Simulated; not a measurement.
BNHF and related structures: several calculations on one system

## 1. Relaxation

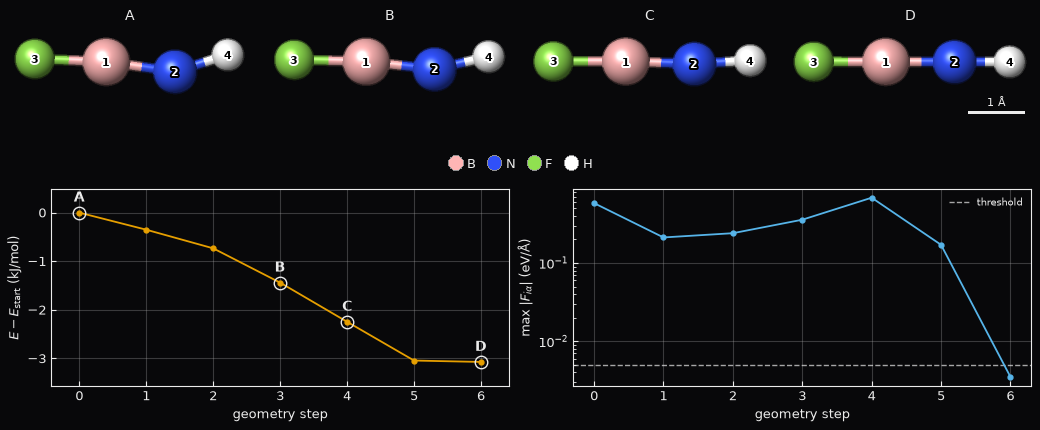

Frames of a relaxation of BNHF, marked on the history of the run. The picture is a ball-and-stick view, seen face on.

It is one of the separated products of a reaction.

Level of theory: RKS PBE0-D4/def2-TZVP.

Input file:
```yaml
crystal:
  periodic: [false, false, false]
  atoms:
    - {symbol: B, position_ang: [0.458935, 1.020521, 0.666000]}
    - {symbol: N, position_ang: [-0.415699, 0.131540, 0.705517]}
    - {symbol: F, position_ang: [1.396578, 1.884226, 0.512806]}
    - {symbol: H, position_ang: [-1.184570, -0.348607, 1.114714]}
basis:
  gaussian: {orbitals: def2-TZVP}
hamiltonian: {xc: pbe0, dispersion: d4}
relax: {f_tol: 0.005, max_steps: 200}
```

Command:
```bash
dft run in.yaml --threads 4 --pin off --events-out ev --progress --plain --max-ram 9574MiB
```

What happens along the run?

Answer. The atom that moves furthest after the best rigid fit is N2 (0.18 Å). By element the largest moves are N 0.18 Å, H 0.13 Å, F 0.05 Å, B 0.01 Å. Some distances before and after: B1–N2 1.248 → 1.233 Å, B1–F3 1.284 → 1.293 Å, N2–H4 0.995 → 0.989 Å. Among the angles between lasting bonds that change: B1–N2–H4 154.0° → 179.7°, N2–B1–F3 174.2° → 179.9°. The energy falls by 3.07 kJ/mol in 6 geometry steps. Largest force component: 0.58 eV/Å at the start, 0.0035 eV/Å at the end. From step 0 to 3: N2 moves most (0.04 Å), energy −1.44 kJ/mol. From step 3 to 4: N2 moves most (0.10 Å), energy −0.81 kJ/mol. From step 4 to 6: N2 moves most (0.04 Å), energy −0.83 kJ/mol.

| step | E − E(0), kJ/mol | largest force component, eV/Å |
| --- | --- | --- |
| 0 | 0.00 | 0.5816 |
| 1 | -0.35 | 0.2122 |
| 2 | -0.73 | 0.2404 |
| 3 | -1.44 | 0.3574 |
| 4 | -2.25 | 0.6825 |
| 5 | -3.04 | 0.1709 |
| 6 | -3.07 | 0.0035 |

## 2. Relaxation

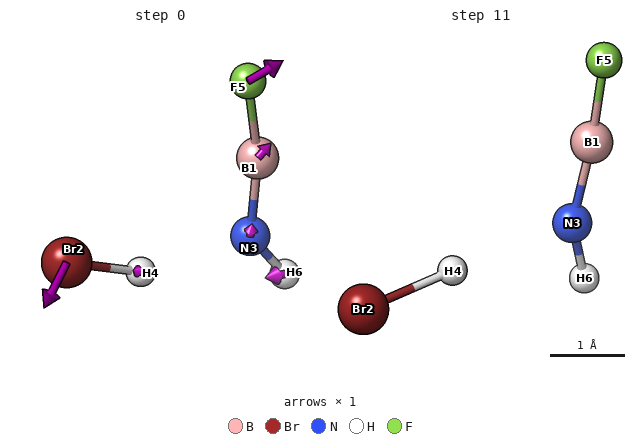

The structure of BNH2BrF (started from a transition state, displaced along its imaginary mode) before (left) and after (right) a relaxation, at one scale. The purple arrows give the displacements, at their true length.

A ball-and-stick model, seen at a tilt.

The calculation used an electronic-structure code, RKS PBE0-D4/def2-TZVP. Settings: force threshold 0.005 eV/Å; at most 200 steps.

### What changed between the two?

The largest move after the best rigid fit is that of Br2, 0.73 Å. By element the largest moves are Br 0.73 Å, F 0.60 Å, H 0.34 Å, B 0.29 Å, N 0.20 Å. Some distances before and after: B1–Br2 3.150 → 3.948 Å, Br2–H4 1.342 → 1.448 Å, B1–F5 1.327 → 1.284 Å, B1–N3 1.238 → 1.248 Å. Bond angles that change, for instance: B1–N3–H6 140.5° → 154.0°, N3–B1–F5 167.7° → 174.2°. Over 11 geometry steps the energy falls by 0.407 eV. Largest force component: 3.2 eV/Å at the start, 0.0035 eV/Å at the end.

## 3. Reaction

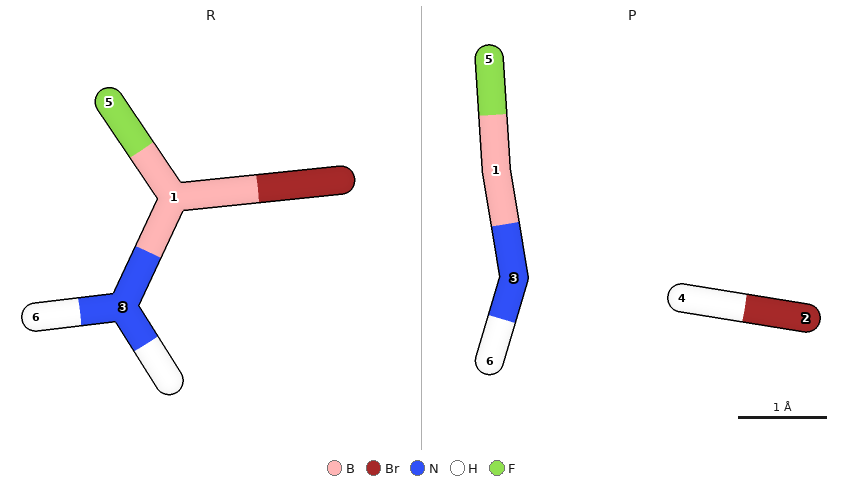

Reactant (R) and product (P) of one elementary step of BNH$_{2}$BrF. The picture is a stick view, seen face on.

Stationary points at PBE0-D4/def2-TZVP, single-point energies with wB97M-V (def2-TZVPP where no basis is named). The energies are electronic, without zero-point or thermal terms, and both ends are the minima reached downhill from the saddle, with any fragments still in contact.

R:
```xyz
6

B     0.4629    0.2820   -0.2548
Br    0.9923   -0.5135   -1.9324
N    -0.5920   -0.2376    0.4783
H    -1.1208   -1.0361    0.1791
F     1.1373    1.3395    0.1758
H    -0.8797    0.1657    1.3539
```

P:
```xyz
6

B     0.4692    1.0228    0.6553
Br   -0.0896   -1.7711   -2.0780
N    -0.4100    0.1390    0.7074
H    -0.2016   -0.9370   -0.8994
F     1.4105    1.8801    0.4892
H    -1.1786   -0.3339    1.1255
```

Q: What is the transition state like, and how high is the barrier?

A: Counted by bonded pieces, R holds BH₂BrNF and P holds BHNF + HBr. From R over the saddle to P, a bond forms: Br2–H4 (3.03 → 1.64 → 1.45 Å). Bonds break: B1–Br2 (1.93 → 2.86 → 3.95 Å), N3–H4 (1.00 → 1.37 → 1.95 Å). The saddle has one imaginary mode, 902i cm⁻¹. With wB97M-V the barrier is 298.7 kJ/mol from R and 38.7 kJ/mol from P, and P lies 260.0 kJ/mol above R. By Pauling bond orders of the changing bonds the saddle lies closer to P, the higher end, as Hammond's postulate suggests.

Saddle geometry:

```xyz
6

B     0.4140    0.6889    0.3135
Br    0.4121   -1.1055   -1.9086
N    -0.5643   -0.0892    0.6261
H    -0.4025   -0.8344   -0.5090
F     1.3598    1.5096    0.0960
H    -1.2193   -0.1694    1.3819
```

The saddle point in the same view, with dashed sticks for the bonds that form or break:

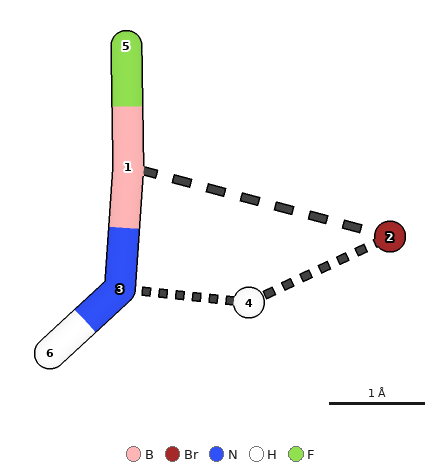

Wall-clock times: PBE0-D4/def2-TZVP relaxation (4 atoms), 3.9 s; wB97M-V/def2-TZVPP (3 runs, 6 atoms), 4.2 to 4.5 s each; PBE0-D4/def2-TZVP (6 atoms), 22 s; PBE0-D4/def2-TZVP vibrational analysis (3 runs, 6 atoms), 40 to 44 s each. They ran on 4 threads of Arm Neoverse V1. Each time covers all that its run computed. The hosts were shared with other jobs. The program was a development build.
